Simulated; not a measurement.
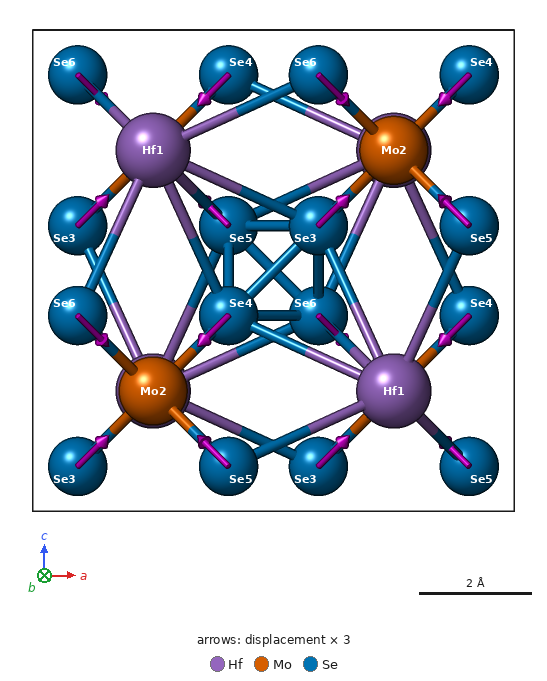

This is a relaxation of solid HfMoSe4 (a generated structure, set up in F-43m) (coarse preliminary run). The starting structure is drawn; purple arrows show the displacements (the part carried along by the change of the cell is left out), 3 times their true length.

The picture is a ball-and-stick view of the conventional cell (4 times the calculation's cell), seen along the b axis. Lengths and directions refer to the drawn axes.

Level of theory: DFT PBE, scalar-relativistic, plane waves, PAW. Settings: plane-wave cutoff 420 eV; k-point mesh 4 × 4 × 4; occupations gaussian; smearing width 0.1 eV; collinear spin; cell and atoms relaxed; force threshold 0.04 eV/Å; at most 70 steps.

Which element moves most?

Selenium: up to 0.33 Å, against 0.00 Å for hafnium.

What did the optimiser do to the structure, and how much energy did it gain?

The largest moves relative to the cell, 0.33 Å, are those of Se3, Se4, Se5 and Se6. Se3 goes along [1 −1 1]. Hf and Mo stay in place. The drawn cell changes as follows: a = b = c 8.611 → 9.693 Å (+12.6 %); the volume changes by +42.6 %. Some distances before and after: Se3–Se4 2.271 → 3.092 Å, Hf1–Se3 3.519 → 3.988 Å, Mo2–Se3 2.338 → 2.304 Å. Near contacts open, among them: Se3–Se4 (2.27 → 3.09 Å), Se3–Se5 (2.27 → 3.09 Å), Se3–Se6 (2.27 → 3.09 Å), Se4–Se5 (2.27 → 3.09 Å). The space group stays F-43m (No. 216). The energy falls by 1160 meV per atom in 5 accepted moves (6 points after the start). Largest force component: 6 eV/Å at the start, 0.0039 eV/Å at the end. The pressure goes from 21.48 to 0.39 GPa. The SCF was repeated once at an unchanged geometry on a basis and grid sized afresh for the cell, which shifted the energy by 6.2 meV per atom at most. The program noted that the starting moments weren't kept. The run may lie on a higher electronic state than the lowest, so the end point isn't shown to be the ground-state structure. The run took 4.8 min on 1 thread of Arm Neoverse V1 (shared host), peak memory 0.65 GiB.
